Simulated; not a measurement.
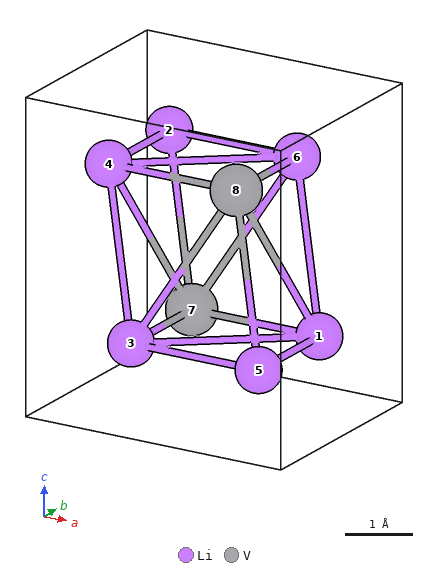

Solid Li3V (built on the Ni3Sn (D0_19)_194 type), before the relaxation. A ball-and-stick model of the cell of the calculation, seen slightly off an axis.

Case: Ni3Sn (D0_19) type (P6_3/mmc, No. 194).

The calculation used DFT PBE, scalar-relativistic, plane waves, PAW.

Input
```yaml
crystal:
  lattice:
    - [5.7839732661, 0.0, 0.0]
    - [-2.891986633, 5.0090677832, 0.0]
    - [0.0, 0.0, 4.8863357661]
  atoms:
    - { symbol: Li, position: [0.833274887, 0.666549774, 0.25] }
    - { symbol: Li, position: [0.166725113, 0.833274887, 0.75] }
    - { symbol: Li, position: [0.333450226, 0.166725113, 0.25] }
    - { symbol: Li, position: [0.166725113, 0.333450226, 0.75] }
    - { symbol: Li, position: [0.833274887, 0.166725113, 0.25] }
    - { symbol: Li, position: [0.666549774, 0.833274887, 0.75] }
    - { symbol: V, position: [0.3333333333, 0.6666666667, 0.25], spin: 3.27 }
    - { symbol: V, position: [0.6666666667, 0.3333333333, 0.75], spin: 3.27 }
basis:
  ecutwfc: 420
kpoints:
  mp_grid: { grid: [6, 6, 8] }
hamiltonian:
  xc: pbe
scf:
  occupations: { method: gaussian, width: 0.1 }
output:
  forces: true
  stress: true
  eigenvalues: true
  populations: true
magnetization:
  spin_polarized: true
relax:
  adjacent_minimum: "off"
  f_tol: 0.01
  max_steps: 80
  cell: { stress_tol: 0.05 }
```

Run as
```bash
dft run input.yaml --threads 1 --pin off --max-ram 2560MiB --backend cpu --events-out ev --progress --plain --runs-dir out
```

Predict the outcome.

The atoms keep their places relative to the cell (all moves are under 0.005 Å). The volume changes by +0.7 %, with a = b unchanged at 5.784 Å, c 4.886 → 4.921 Å (+0.7 %). Among the contacts that change: Li1–Li2 2.960 → 2.975 Å, Li1–V8 2.959 → 2.972 Å. The space group stays P6_3/mmc (No. 194). Over 2 accepted moves (3 points after the start) the energy falls by 1.5 meV per cell of the calculation. The largest force component goes from 0.00014 to 0.0015 eV/Å. Pressure: 0.18 GPa at the start and 0.00 GPa at the end. The SCF was repeated once at an unchanged geometry on a basis and grid sized afresh for the cell, which shifted the energy by 0.1 meV per cell of the calculation at most. The run may lie on a higher electronic state than the lowest, so the end point isn't shown to be the ground-state structure. Cost: 94 s on 1 thread of Arm Neoverse V2 (shared host), peak memory 0.58 GiB.

The structure at the end:

```xyz
8
Lattice="5.7837 0.0000 0.0000 -2.8918 5.0088 0.0000 0.0000 0.0000 4.9213" Properties=species:S:1:pos:R:3 pbc="T T T"
Li    2.8918    3.3367    1.2303
Li   -1.4437    4.1728    3.6910
Li    1.4481    0.8361    1.2303
Li    0.0000    1.6721    3.6910
Li    4.3356    0.8361    1.2303
Li    1.4437    4.1728    3.6910
V     0.0000    3.3392    1.2303
V     2.8918    1.6696    3.6910
```
